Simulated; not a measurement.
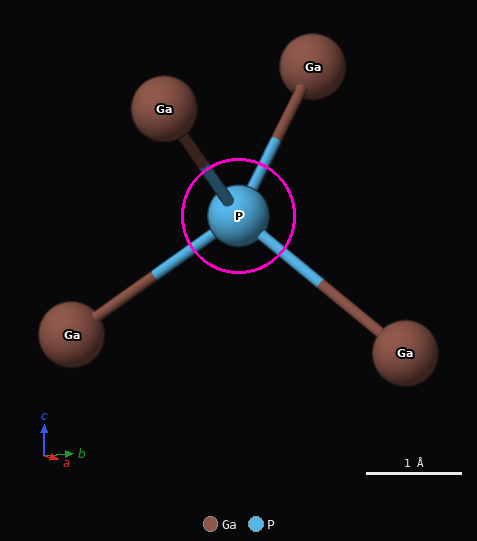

Perfect GaP. Style: ball-and-stick. Shown: the atoms within 3.3 Å of one point, slightly off an axis.

Level of theory: DFT, PBEsol, PAW, plane waves. Set-up: plane-wave cutoff 420 eV; k-point mesh 1 × 1 × 1; mesh shifted by (0.25, 0.25, 0.25); no spin polarisation. Fermi-Dirac smearing of 0.01 eV. A uniform background neutralises the charged cell. The axes drawn are those of the host's conventional cell.

A phosphorus atom is replaced by germanium at the ringed place, in charge state −1. The supercell has 64 sites, and the atoms are relaxed at the host's cell.

Question: Predict the relaxed surroundings of the defect.

Answer: In the host the P atom has 4 Ga at 2.35 Å; the Ge atom ends with 4 Ga at 2.37 Å. Of the host's atoms, a phosphorus atom moves furthest from its site, by 0.03 Å.

The relaxed defect, seen from the same direction:

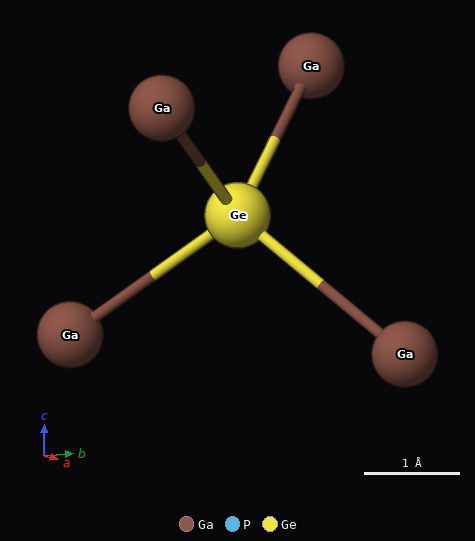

Limits of the set-up: the cell is charged, on a uniform background, and energies carry no finite-size correction.

Time and hardware: the PBEsol relaxation behind this (64 atoms in its input) took 6.1 s of wall time on one NVIDIA GB300 GPU, with 8 threads of Arm Neoverse V2. Launch command: `dft run in.yaml --threads 8 --pin off --max-ram 118750MiB --runs-dir r --events-out ev --progress --plain --backend cuda --devices 0,`. The machine was shared, and the program was a development build.
